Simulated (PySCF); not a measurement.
# C₃H₅BrFGa: core binding energies at several levels of theory

Aim: compute the core binding energies of C₃H₅BrFGa (`C=[C](Br)[Ga]([CH3])[F]`) at several levels, and see how far they spread and what each costs.

Programs: PySCF 2.14.0, with density-fitted response routines of our own. Each step states its level of theory. These are calculated values for one molecule in the gas phase, unless marked as measured. Atoms are numbered from 0 throughout.

**1. The starting structure**

11 atoms, charge 0, multiplicity 1; geometry from: GFN2-xTB. The atoms were then displaced at random by about 0.01 Å, so the start is not that level's minimum.

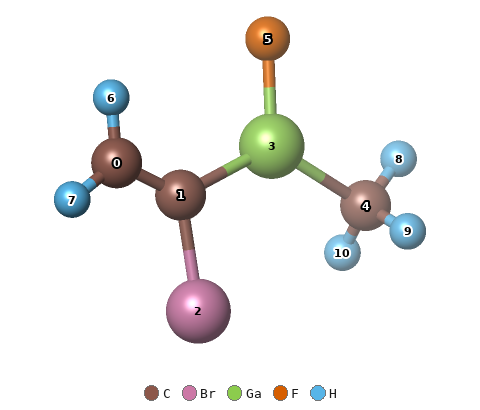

As it starts; carbon brown, bromine pink, gallium green, fluorine orange, hydrogen blue, atoms numbered; sticks join atoms by distance.

**2. Geometry optimisation at PBE0-D3(BJ)/def2-SVP**

The job: settings as JSON, then the geometry in Å.

```
{"job": {"xc": "PBE0", "basis": "def2-SVP", "d3": "d3bj", "grid": 1, "shake": 0.01, "kind": "geom"}, "charge": 0, "multiplicity": 1}
C      2.539950     0.462360     0.411210
C      1.301430     0.308140    -0.083080
Br     0.901620     0.539790    -1.954710
Ga    -0.429250    -0.196670     0.747740
C     -2.267330    -0.427020    -0.176770
F     -0.292730    -0.449600     2.483910
H      2.690310     0.344590     1.467730
H      3.390520     0.773120    -0.197730
H     -2.950730    -0.864920     0.573850
H     -2.657200     0.547520    -0.466860
H     -2.188490    -1.063140    -1.036020
```

Launch:

```sh
$ OMP_NUM_THREADS=1 python probes_run.py task.json out
```

This one command runs all jobs of the session in turn.

The log of the run:

```text
step   0  E = -4714.69783231  max force = 0.037785
step   1  E = -4714.70444368  max force = 0.013102
step   2  E = -4714.70565656  max force = 0.004374
step   3  E = -4714.70589810  max force = 0.003169
step   4  E = -4714.70610639  max force = 0.002135
step   5  E = -4714.70613369  max force = 0.001609
step   6  E = -4714.70615443  max force = 0.000529
step   7  E = -4714.70615626  max force = 0.000267
optimisation converged
```

Wall time 98 s (1 thread of Arm Neoverse V1, shared host); peak memory 0.63 GiB.

Relaxation path:

| step | energy from step 0 (eV) | largest force component (eV/Å) |
| --- | --- | --- |
| 0 | 0.0000 | 1.9430 |
| 1 | -0.1799 | 0.6737 |
| 2 | -0.2129 | 0.2249 |
| 3 | -0.2195 | 0.1630 |
| 4 | -0.2251 | 0.1098 |
| 5 | -0.2259 | 0.0827 |
| 6 | -0.2265 | 0.0272 |
| 7 | -0.2265 | 0.0137 |

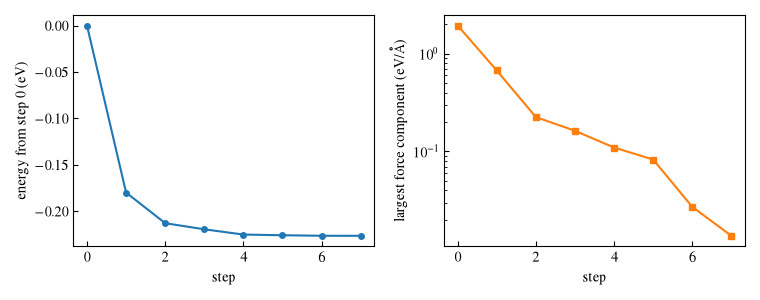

Energy and force, step by step.

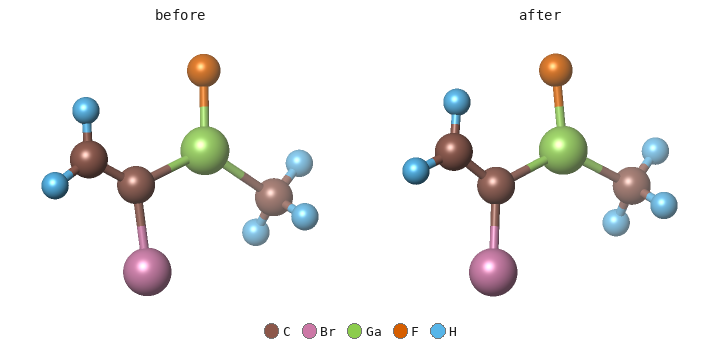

The geometry before (left) and after (right).

Distances of close pairs at the start and the end, largest changes first:

| bond | before (Å) | after (Å) | change (Å) |
| --- | --- | --- | --- |
| Ga3–C4 | 2.070 | 1.943 | -0.127 |
| C1–Ga3 | 1.985 | 1.952 | -0.033 |
| C4–H10 | 1.072 | 1.100 | +0.028 |
| C1–Br2 | 1.928 | 1.905 | -0.023 |
| C0–H6 | 1.074 | 1.095 | +0.022 |
| C4–H9 | 1.089 | 1.101 | +0.012 |
| C4–H8 | 1.106 | 1.098 | -0.007 |
| Ga3–F5 | 1.760 | 1.766 | +0.007 |

The next job starts from the end point, and lists it.

| at the end point | value |
| --- | --- |
| point group (found at 0.08 Å tolerance) | C1 |
| rotational constants (GHz, main isotopes) | 2.916, 0.822, 0.644 |
| dipole moment (D) | 1.12 |

**3. X-ray photoelectron lines: SCAN, X2C**

The job: settings as JSON, then the geometry in Å.

```
{"job": {"kind": "xps"}, "charge": 0, "multiplicity": 1}
C      2.393935     0.454570     0.438003
C      1.254606     0.317963    -0.246738
Br     1.214067     0.614814    -2.128044
Ga    -0.428823    -0.181444     0.606539
C     -2.231366    -0.425956    -0.076142
F     -0.142452    -0.424480     2.332615
H      2.379183     0.275630     1.518428
H      3.345288     0.736645    -0.025595
H     -2.877535    -0.878208     0.688315
H     -2.651678     0.549233    -0.366864
H     -2.217283    -1.064383    -0.971809
```

Method: delta-SCF UKS SCAN, pcX-2 on the ionised atom, pcseg-1 elsewhere, spin-free X2C.

The log of the run:

```text
ground state, core basis on atom 0 (C), 166 functions
  cycle   1  E = -4755.44280680  |g| = 7.51e-01
  cycle   2  E = -4754.97981387  |g| = 1.75e+00
  cycle   3  E = -4755.53999018  |g| = 2.97e-01
  cycle   4  E = -4755.56113693  |g| = 6.61e-02
  cycle   5  E = -4755.56206228  |g| = 2.57e-02
  cycle   6  E = -4755.56224860  |g| = 9.39e-03
  cycle   7  E = -4755.56227326  |g| = 3.59e-03
  cycle   8  E = -4755.56227203  |g| = 1.49e-03
  cycle   9  E = -4755.56227397  |g| = 4.75e-04
  E(ground) = -4755.96282465 Eh
hole in C 1s of atom 0
  cycle   1  E = -4744.29229054  |g| = 1.51e+00
  cycle   2  E = -4742.78977806  |g| = 2.15e+00
  cycle   3  E = -4744.64471576  |g| = 5.98e-01
  cycle   4  E = -4744.71792244  |g| = 5.41e-01
  cycle   5  E = -4744.87595134  |g| = 1.31e-01
  cycle   6  E = -4744.88303772  |g| = 4.97e-02
  cycle   7  E = -4744.88416710  |g| = 2.82e-02
  cycle   8  E = -4744.88446398  |g| = 7.56e-03
  cycle   9  E = -4744.88452276  |g| = 3.85e-03
  cycle  10  E = -4744.88454775  |g| = 2.67e-03
  cycle  11  E = -4744.88455782  |g| = 1.20e-03
  cycle  12  E = -4744.88456254  |g| = 5.11e-04
  cycle  13  E = -4744.88456337  |g| = 2.12e-04
  E(ion) = -4745.28392334 Eh   <S^2> = 0.7991   hole on atom = 1.000   binding energy = 290.588 eV
ground state, core basis on atom 1 (C), 166 functions
  cycle   1  E = -4755.56662531  |g| = 6.05e-02
  cycle   2  E = -4755.56614516  |g| = 4.81e-02
  cycle   3  E = -4755.56618952  |g| = 4.61e-02
  cycle   4  E = -4755.56677595  |g| = 6.98e-03
  cycle   5  E = -4755.56679200  |g| = 1.99e-03
  cycle   6  E = -4755.56679192  |g| = 3.24e-04
  E(ground) = -4755.96725736 Eh
hole in C 1s of atom 1
  cycle   1  E = -4744.26093395  |g| = 1.52e+00
  cycle   2  E = -4742.72516496  |g| = 2.28e+00
  cycle   3  E = -4744.70317260  |g| = 5.82e-01
  cycle   4  E = -4744.81025172  |g| = 3.50e-01
  cycle   5  E = -4744.85299584  |g| = 1.64e-01
  cycle   6  E = -4744.86452405  |g| = 3.22e-02
  cycle   7  E = -4744.86497388  |g| = 1.59e-02
  cycle   8  E = -4744.86516628  |g| = 8.46e-03
  cycle   9  E = -4744.86525648  |g| = 5.14e-03
  cycle  10  E = -4744.86532165  |g| = 4.79e-03
  cycle  11  E = -4744.86536786  |g| = 2.40e-03
  cycle  12  E = -4744.86538467  |g| = 1.33e-03
  cycle  13  E = -4744.86538762  |g| = 5.31e-04
  cycle  14  E = -4744.86538807  |g| = 2.07e-04
  E(ion) = -4745.26288428 Eh   <S^2> = 0.8402   hole on atom = 1.000   binding energy = 291.281 eV
ground state, core basis on atom 4 (C), 166 functions
  cycle   1  E = -4755.56104033  |g| = 5.70e-02
  cycle   2  E = -4755.56094118  |g| = 2.43e-02
  cycle   3  E = -4755.56086907  |g| = 2.96e-02
  cycle   4  E = -4755.56109614  |g| = 7.07e-03
  cycle   5  E = -4755.56111063  |g| = 8.81e-04
  cycle   6  E = -4755.56111085  |g| = 3.31e-04
  E(ground) = -4755.96150753 Eh
hole in C 1s of atom 4
  cycle   1  E = -4744.30652188  |g| = 1.50e+00
  cycle   2  E = -4742.89805693  |g| = 2.01e+00
  cycle   3  E = -4744.74650888  |g| = 4.86e-01
  cycle   4  E = -4744.82514254  |g| = 3.33e-01
  cycle   5  E = -4744.87557535  |g| = 1.28e-01
  cycle   6  E = -4744.88284675  |g| = 4.13e-02
  cycle   7  E = -4744.88340452  |g| = 2.33e-02
  cycle   8  E = -4744.88364643  |g| = 8.48e-03
  cycle   9  E = -4744.88368642  |g| = 2.41e-03
  cycle  10  E = -4744.88369233  |g| = 2.18e-03
  cycle  11  E = -4744.88368795  |g| = 9.42e-04
  cycle  12  E = -4744.88369113  |g| = 2.34e-04
  E(ion) = -4745.28338158 Eh   <S^2> = 0.7684   hole on atom = 1.000   binding energy = 290.567 eV
ground state, core basis on atom 5 (F), 166 functions
  cycle   1  E = -4755.60221417  |g| = 1.25e-01
  cycle   2  E = -4755.60083986  |g| = 1.14e-01
  cycle   3  E = -4755.60170840  |g| = 8.10e-02
  cycle   4  E = -4755.60261437  |g| = 8.04e-03
  cycle   5  E = -4755.60263687  |g| = 2.66e-03
  cycle   6  E = -4755.60263337  |g| = 6.92e-04
  cycle   7  E = -4755.60263609  |g| = 1.59e-04
  E(ground) = -4756.00603483 Eh
hole in F 1s of atom 5
  cycle   1  E = -4729.30606347  |g| = 2.59e+00
  cycle   2  E = -4729.09553183  |g| = 2.19e+00
  cycle   3  E = -4730.14005533  |g| = 3.80e-01
  cycle   4  E = -4730.16726159  |g| = 2.74e-01
  cycle   5  E = -4730.22036956  |g| = 6.05e-02
  cycle   6  E = -4730.22156517  |g| = 4.54e-02
  cycle   7  E = -4730.22291865  |g| = 4.98e-03
  cycle   8  E = -4730.22292419  |g| = 3.94e-03
  cycle   9  E = -4730.22293407  |g| = 1.37e-03
  cycle  10  E = -4730.22293530  |g| = 3.43e-04
  E(ion) = -4730.63284816 Eh   <S^2> = 0.7570   hole on atom = 1.000   binding energy = 690.440 eV
```

Wall time 35 s (1 thread of Arm Neoverse V1, shared host); peak memory 0.54 GiB.

Binding energies by hole, beside the orbital energy of the ground state; the difference holds orbital relaxation and, for a density functional, its self-interaction error:

| hole | stands for | environment | ΔSCF (eV) | −ε (eV) | ⟨S²⟩ |
| --- | --- | --- | --- | --- | --- |
| C1s on C0 | C0 | terminal =CH2 carbon | 290.59 | 274.3 | 0.799 |
| C1s on C1 | C1 | fully substituted alkene carbon bonded to Br | 291.28 | 275.3 | 0.840 |
| C1s on C4 | C4 | methyl carbon bonded to Ga | 290.57 | 273.9 | 0.768 |
| F1s on F5 | F5 | fluorine bonded to Ga | 690.44 | 665.1 | 0.757 |

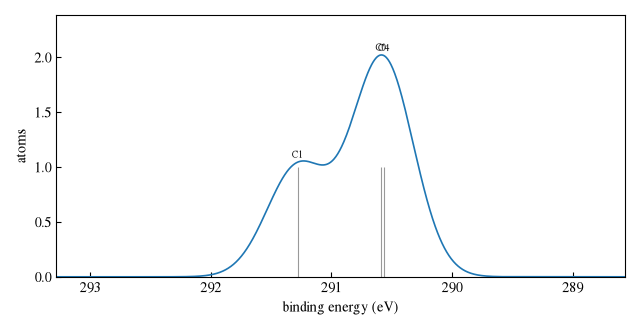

The C1s photoelectron lines, weighted by the number of atoms. Lines are broadened to a width of 0.60 eV (Gaussian).

**4. X-ray photoelectron lines: B3LYP, X2C**

Same as in step 3 but for these lines:

```diff
@@ -1,2 +1,2 @@
-{"job": {"kind": "xps"}, "charge": 0, "multiplicity": 1}
+{"job": {"kind": "xps", "xc": "B3LYP"}, "charge": 0, "multiplicity": 1}
 C      2.393935     0.454570     0.438003
```

Level: delta-SCF UKS B3LYP, pcX-2 on the ionised atom, pcseg-1 elsewhere, spin-free X2C.

The log of the run:

```text
ground state, core basis on atom 0 (C), 166 functions
  cycle   1  E = -4755.71889317  |g| = 7.09e-01
  cycle   2  E = -4755.43651835  |g| = 1.45e+00
  cycle   3  E = -4755.81714821  |g| = 1.79e-01
  cycle   4  E = -4755.82460524  |g| = 5.04e-02
  cycle   5  E = -4755.82516914  |g| = 1.49e-02
  cycle   6  E = -4755.82522825  |g| = 3.64e-03
  cycle   7  E = -4755.82523397  |g| = 1.90e-03
  cycle   8  E = -4755.82523440  |g| = 3.70e-04
  E(ground) = -4755.83154309 Eh
hole in C 1s of atom 0
  cycle   1  E = -4744.55885908  |g| = 1.51e+00
  cycle   2  E = -4743.40904321  |g| = 2.04e+00
  cycle   3  E = -4744.99741988  |g| = 4.80e-01
  cycle   4  E = -4745.04386796  |g| = 4.18e-01
  cycle   5  E = -4745.13797324  |g| = 9.38e-02
  cycle   6  E = -4745.14191442  |g| = 2.29e-02
  cycle   7  E = -4745.14217336  |g| = 1.17e-02
  cycle   8  E = -4745.14222437  |g| = 3.29e-03
  cycle   9  E = -4745.14223858  |g| = 1.44e-03
  cycle  10  E = -4745.14224314  |g| = 1.03e-03
  cycle  11  E = -4745.14224414  |g| = 3.05e-04
  E(ion) = -4745.14866573 Eh   <S^2> = 0.7721   hole on atom = 1.000   binding energy = 290.696 eV
ground state, core basis on atom 1 (C), 166 functions
  cycle   1  E = -4755.82868163  |g| = 4.50e-02
  cycle   2  E = -4755.82832388  |g| = 4.30e-02
  cycle   3  E = -4755.82863008  |g| = 2.61e-02
  cycle   4  E = -4755.82880122  |g| = 2.49e-03
  cycle   5  E = -4755.82879995  |g| = 4.53e-04
  E(ground) = -4755.83525464 Eh
hole in C 1s of atom 1
  cycle   1  E = -4744.52885286  |g| = 1.53e+00
  cycle   2  E = -4743.20590162  |g| = 2.22e+00
  cycle   3  E = -4745.02565497  |g| = 4.57e-01
  cycle   4  E = -4745.09620188  |g| = 2.45e-01
  cycle   5  E = -4745.12031524  |g| = 8.37e-02
  cycle   6  E = -4745.12335696  |g| = 1.66e-02
  cycle   7  E = -4745.12349096  |g| = 7.31e-03
  cycle   8  E = -4745.12354250  |g| = 3.40e-03
  cycle   9  E = -4745.12357016  |g| = 1.85e-03
  cycle  10  E = -4745.12358307  |g| = 1.43e-03
  cycle  11  E = -4745.12358583  |g| = 3.77e-04
  E(ion) = -4745.13005937 Eh   <S^2> = 0.7831   hole on atom = 1.000   binding energy = 291.303 eV
ground state, core basis on atom 4 (C), 166 functions
  cycle   1  E = -4755.82398379  |g| = 4.78e-02
  cycle   2  E = -4755.82355514  |g| = 4.82e-02
  cycle   3  E = -4755.82401600  |g| = 2.39e-02
  cycle   4  E = -4755.82416218  |g| = 5.71e-03
  cycle   5  E = -4755.82417398  |g| = 9.25e-04
  cycle   6  E = -4755.82417127  |g| = 1.47e-04
  E(ground) = -4755.83061710 Eh
hole in C 1s of atom 4
  cycle   1  E = -4744.57419043  |g| = 1.51e+00
  cycle   2  E = -4744.06016258  |g| = 1.72e+00
  cycle   3  E = -4745.10583098  |g| = 2.91e-01
  cycle   4  E = -4745.12377332  |g| = 2.06e-01
  cycle   5  E = -4745.14242899  |g| = 3.16e-02
  cycle   6  E = -4745.14273491  |g| = 1.40e-02
  cycle   7  E = -4745.14282916  |g| = 3.61e-03
  cycle   8  E = -4745.14283833  |g| = 1.66e-03
  cycle   9  E = -4745.14283963  |g| = 1.02e-03
  cycle  10  E = -4745.14283982  |g| = 4.58e-04
  E(ion) = -4745.14930095 Eh   <S^2> = 0.7605   hole on atom = 1.000   binding energy = 290.653 eV
ground state, core basis on atom 5 (F), 166 functions
  cycle   1  E = -4755.87318598  |g| = 8.48e-02
  cycle   2  E = -4755.87280599  |g| = 6.26e-02
  cycle   3  E = -4755.87305426  |g| = 4.73e-02
  cycle   4  E = -4755.87337782  |g| = 3.04e-03
  cycle   5  E = -4755.87338087  |g| = 1.39e-03
  cycle   6  E = -4755.87338071  |g| = 2.11e-04
  E(ground) = -4755.87922869 Eh
hole in F 1s of atom 5
  cycle   1  E = -4729.58789978  |g| = 2.61e+00
  cycle   2  E = -4729.59070087  |g| = 2.13e+00
  cycle   3  E = -4730.48528522  |g| = 2.64e-01
  cycle   4  E = -4730.49946042  |g| = 1.38e-01
  cycle   5  E = -4730.51142332  |g| = 2.42e-02
  cycle   6  E = -4730.51165055  |g| = 1.43e-02
  cycle   7  E = -4730.51176643  |g| = 2.79e-03
  cycle   8  E = -4730.51177069  |g| = 1.17e-03
  cycle   9  E = -4730.51177101  |g| = 3.94e-04
  E(ion) = -4730.51729416 Eh   <S^2> = 0.7547   hole on atom = 1.000   binding energy = 690.133 eV
```

It took 68 s on 1 thread of Arm Neoverse V1, shared host; peak memory 0.78 GiB.

The holes in one table. −ε is the ground-state orbital energy:

| hole | stands for | environment | ΔSCF (eV) | −ε (eV) | ⟨S²⟩ |
| --- | --- | --- | --- | --- | --- |
| C1s on C0 | C0 | terminal =CH2 carbon | 290.70 | 277.7 | 0.772 |
| C1s on C1 | C1 | fully substituted alkene carbon bonded to Br | 291.30 | 278.6 | 0.783 |
| C1s on C4 | C4 | methyl carbon bonded to Ga | 290.65 | 277.2 | 0.760 |
| F1s on F5 | F5 | fluorine bonded to Ga | 690.13 | 670.6 | 0.755 |

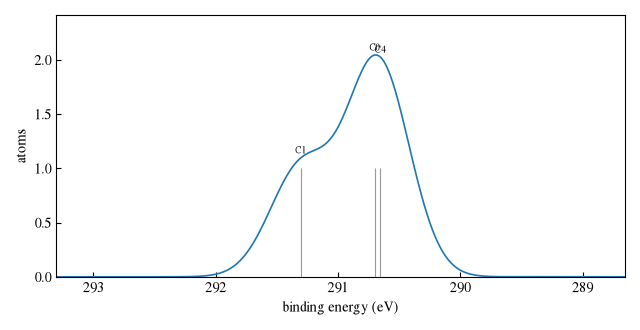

The C1s photoelectron lines, weighted by the number of atoms. Lines are broadened to a width of 0.60 eV (Gaussian).

**5. Core-electron binding energies: PBE0, X2C**

Same as in step 4 but for these lines:

```diff
@@ -1,2 +1,2 @@
-{"job": {"kind": "xps", "xc": "B3LYP"}, "charge": 0, "multiplicity": 1}
+{"job": {"kind": "xps", "xc": "PBE0"}, "charge": 0, "multiplicity": 1}
 C      2.393935     0.454570     0.438003
```

With the program's defaults for keys left out, this is: delta-SCF UKS PBE0, pcX-2 on the ionised atom, pcseg-1 elsewhere, spin-free X2C.

The log of the run:

```text
ground state, core basis on atom 0 (C), 166 functions
  cycle   1  E = -4754.84659714  |g| = 6.58e-01
  cycle   2  E = -4754.66336106  |g| = 1.22e+00
  cycle   3  E = -4754.93308633  |g| = 1.31e-01
  cycle   4  E = -4754.93703127  |g| = 3.94e-02
  cycle   5  E = -4754.93739195  |g| = 1.14e-02
  cycle   6  E = -4754.93742968  |g| = 3.53e-03
  cycle   7  E = -4754.93743247  |g| = 1.28e-03
  cycle   8  E = -4754.93743569  |g| = 2.14e-04
  E(ground) = -4754.94281789 Eh
hole in C 1s of atom 0
  cycle   1  E = -4743.69020734  |g| = 1.51e+00
  cycle   2  E = -4742.77872498  |g| = 1.89e+00
  cycle   3  E = -4744.15451610  |g| = 4.37e-01
  cycle   4  E = -4744.20954329  |g| = 3.31e-01
  cycle   5  E = -4744.26926415  |g| = 8.65e-02
  cycle   6  E = -4744.27274566  |g| = 1.66e-02
  cycle   7  E = -4744.27291345  |g| = 8.97e-03
  cycle   8  E = -4744.27295687  |g| = 3.56e-03
  cycle   9  E = -4744.27297911  |g| = 1.79e-03
  cycle  10  E = -4744.27298800  |g| = 1.07e-03
  cycle  11  E = -4744.27299076  |g| = 3.21e-04
  E(ion) = -4744.27846513 Eh   <S^2> = 0.7822   hole on atom = 1.000   binding energy = 290.192 eV
ground state, core basis on atom 1 (C), 166 functions
  cycle   1  E = -4754.94226837  |g| = 6.11e-02
  cycle   2  E = -4754.94193878  |g| = 4.33e-02
  cycle   3  E = -4754.94208170  |g| = 3.66e-02
  cycle   4  E = -4754.94241903  |g| = 1.40e-03
  cycle   5  E = -4754.94242220  |g| = 4.19e-04
  E(ground) = -4754.94794638 Eh
hole in C 1s of atom 1
  cycle   1  E = -4743.65735297  |g| = 1.52e+00
  cycle   2  E = -4742.55310567  |g| = 2.09e+00
  cycle   3  E = -4744.16260223  |g| = 4.36e-01
  cycle   4  E = -4744.23231890  |g| = 2.06e-01
  cycle   5  E = -4744.24978300  |g| = 6.79e-02
  cycle   6  E = -4744.25185746  |g| = 1.42e-02
  cycle   7  E = -4744.25199801  |g| = 7.14e-03
  cycle   8  E = -4744.25207758  |g| = 4.19e-03
  cycle   9  E = -4744.25214379  |g| = 2.20e-03
  cycle  10  E = -4744.25216585  |g| = 1.50e-03
  cycle  11  E = -4744.25216916  |g| = 4.29e-04
  E(ion) = -4744.25768409 Eh   <S^2> = 0.8005   hole on atom = 1.000   binding energy = 290.897 eV
ground state, core basis on atom 4 (C), 166 functions
  cycle   1  E = -4754.93604311  |g| = 6.36e-02
  cycle   2  E = -4754.93563034  |g| = 4.97e-02
  cycle   3  E = -4754.93600183  |g| = 3.25e-02
  cycle   4  E = -4754.93627592  |g| = 5.63e-03
  cycle   5  E = -4754.93628511  |g| = 8.91e-04
  cycle   6  E = -4754.93628533  |g| = 1.17e-04
  E(ground) = -4754.94182287 Eh
hole in C 1s of atom 4
  cycle   1  E = -4743.70669735  |g| = 1.51e+00
  cycle   2  E = -4743.35275341  |g| = 1.59e+00
  cycle   3  E = -4744.24376733  |g| = 2.66e-01
  cycle   4  E = -4744.26261243  |g| = 1.64e-01
  cycle   5  E = -4744.27406381  |g| = 2.56e-02
  cycle   6  E = -4744.27427872  |g| = 1.03e-02
  cycle   7  E = -4744.27432950  |g| = 3.17e-03
  cycle   8  E = -4744.27433830  |g| = 1.44e-03
  cycle   9  E = -4744.27433967  |g| = 9.83e-04
  cycle  10  E = -4744.27433842  |g| = 3.58e-04
  E(ion) = -4744.27988336 Eh   <S^2> = 0.7637   hole on atom = 1.000   binding energy = 290.126 eV
ground state, core basis on atom 5 (F), 166 functions
  cycle   1  E = -4754.98533949  |g| = 1.11e-01
  cycle   2  E = -4754.98503672  |g| = 5.82e-02
  cycle   3  E = -4754.98506808  |g| = 5.75e-02
  cycle   4  E = -4754.98555790  |g| = 3.37e-03
  cycle   5  E = -4754.98556204  |g| = 9.97e-04
  cycle   6  E = -4754.98556256  |g| = 2.68e-04
  E(ground) = -4754.99062905 Eh
hole in F 1s of atom 5
  cycle   1  E = -4728.71974121  |g| = 2.60e+00
  cycle   2  E = -4728.84700671  |g| = 2.01e+00
  cycle   3  E = -4729.62982096  |g| = 2.24e-01
  cycle   4  E = -4729.64012552  |g| = 1.01e-01
  cycle   5  E = -4729.64617947  |g| = 1.97e-02
  cycle   6  E = -4729.64634374  |g| = 1.02e-02
  cycle   7  E = -4729.64639275  |g| = 2.65e-03
  cycle   8  E = -4729.64639635  |g| = 8.74e-04
  cycle   9  E = -4729.64639902  |g| = 3.54e-04
  E(ion) = -4729.65115583 Eh   <S^2> = 0.7553   hole on atom = 1.000   binding energy = 689.522 eV
```

Run time: 69 s. Hardware: 1 thread of Arm Neoverse V1, shared host; peak memory 0.78 GiB.

Binding energies by hole, beside the orbital energy of the ground state; the difference holds orbital relaxation and, for a density functional, its self-interaction error:

| hole | stands for | environment | ΔSCF (eV) | −ε (eV) | ⟨S²⟩ |
| --- | --- | --- | --- | --- | --- |
| C1s on C0 | C0 | terminal =CH2 carbon | 290.19 | 279.1 | 0.782 |
| C1s on C1 | C1 | fully substituted alkene carbon bonded to Br | 290.90 | 280.1 | 0.801 |
| C1s on C4 | C4 | methyl carbon bonded to Ga | 290.13 | 278.6 | 0.764 |
| F1s on F5 | F5 | fluorine bonded to Ga | 689.52 | 672.9 | 0.755 |

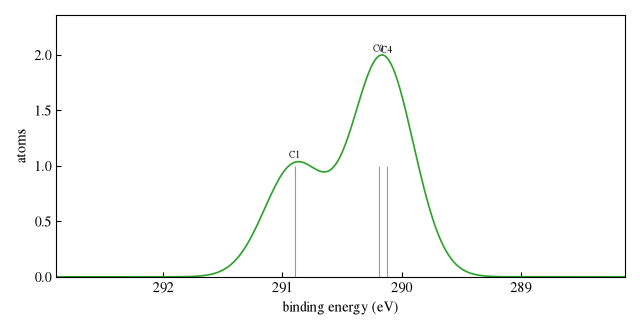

The C1s photoelectron lines, weighted by the number of atoms. Lines are broadened to a width of 0.60 eV (Gaussian).

(Part 1 of 3 ends here.)
